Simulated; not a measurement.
**C$_{6}$H$_{4}$F$_{2}$: single-point calculation**

The run: single-point calculation of C$_{6}$H$_{4}$F$_{2}$, SMILES Fc1ccccc1F. Method and program: BHLYP/6-31G*, RKS.

The geometry comes from this level: PBE0-D4/def2-TZVP.

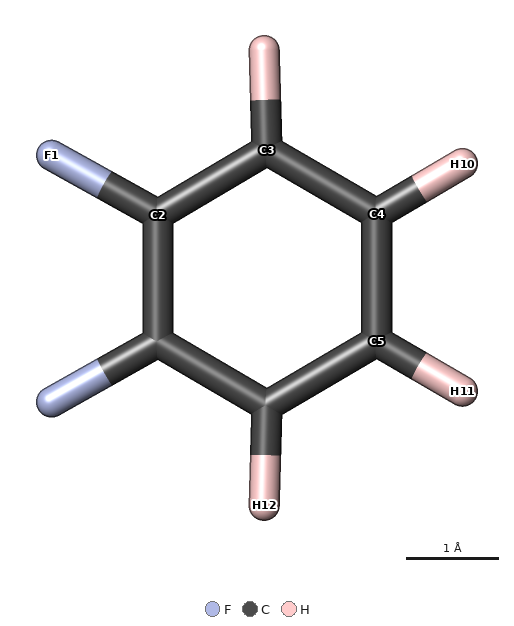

The input geometry (stick view, seen on its broad side; atoms are numbered from 1 in the order of the input). Bond lengths as drawn: C–C 1.38 to 1.39 Å, C–F 1.33 Å and C–H 1.08 Å.

Input:
```yaml
basis:
  gaussian:
    orbitals: 6-31G_st_-spherical.json
crystal:
  periodic: [false, false, false]
  atoms:
    - {symbol: F, position_ang: [0.529800, -1.275780, 2.289700]}
    - {symbol: C, position_ang: [0.281210, -0.624590, 1.154620]}
    - {symbol: C, position_ang: [0.959140, 0.538320, 0.853380]}
    - {symbol: C, position_ang: [0.682690, 1.198640, -0.335280]}
    - {symbol: C, position_ang: [-0.266080, 0.692850, -1.210110]}
    - {symbol: C, position_ang: [-0.945740, -0.477280, -0.903200]}
    - {symbol: C, position_ang: [-0.667800, -1.130620, 0.279420]}
    - {symbol: F, position_ang: [-1.307580, -2.255390, 0.595380]}
    - {symbol: H, position_ang: [1.695040, 0.909930, 1.555870]}
    - {symbol: H, position_ang: [1.213360, 2.111870, -0.574460]}
    - {symbol: H, position_ang: [-0.482110, 1.207920, -2.137930]}
    - {symbol: H, position_ang: [-1.691930, -0.895860, -1.567390]}
output:
  orbitals: {seedname: orbitals}
hamiltonian:
  xc: {name: BHLYP}
accuracy: high
```

Command:
```bash
dft run in.yaml --threads 1 --pin off --max-ram 3480MiB --events-out events.jsonl --progress --plain --runs-dir runs
```

Output:
```
Functional definition: BHLYP
  name "BHLYP"
  parameter a = 0.5
  exchange = (1 - a)*b88_x + a*exact_x
  correlation = lyp_c
2911 factors; integrals over basis functions are off by at most 7.6e-9 eV
mean field evaluation 1: about -11709.9317 eV, gradient 4.0e1 eV
mean field evaluation 2: about -11710.7783 eV, gradient 3.5e1 eV
mean field evaluation 4: about -11713.5281 eV, gradient 2.2e0 eV
mean field evaluation 8: about -11714.2961 eV, gradient 6.8e-1 eV
mean field evaluation 16: about -11714.2972 eV, gradient 1.5e-4 eV
mean field -11714.29721699 eV, -430.4924824885 hartree, gradient 5.9e-8 eV, S^2 0.000000; 0 other end points of the search recorded, 0 dependent functions left out
reference -11714.29724014 eV, -430.4924833394 hartree; 29, 29 occupied and 91, 91 virtual orbitals, 2911 factors
Total energy: -11714.29724014 eV, -430.4924833394 hartree
```

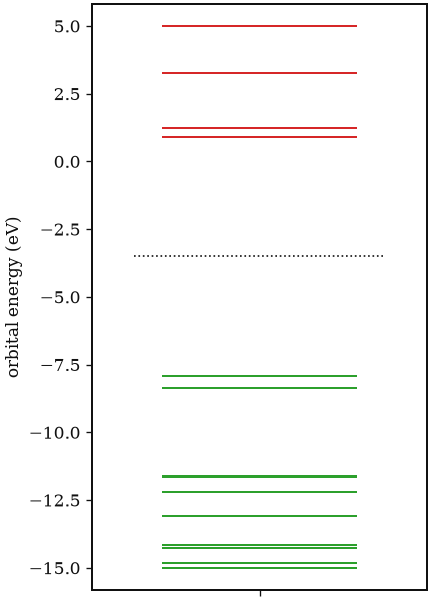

Orbital energies near the frontier; the dotted line parts filled from empty levels, and levels within 0.02 eV of each other stand side by side. Highest filled −7.92 eV, lowest empty 0.91 eV, 8.83 eV apart.

Key numbers:

| quantity | value |
| --- | --- |
| outcome | converged |
| total energy | −430.492483 hartree |
| basis functions | 120 |
| SCF solution under orbital rotations | stable |
| HOMO | −7.92 eV |
| LUMO | 0.91 eV |
| hardware | 1 thread of Intel Xeon (Granite Rapids), 32 GiB of memory available, shared host |
| wall time | 11 s |
| peak memory | 0.54 GiB |
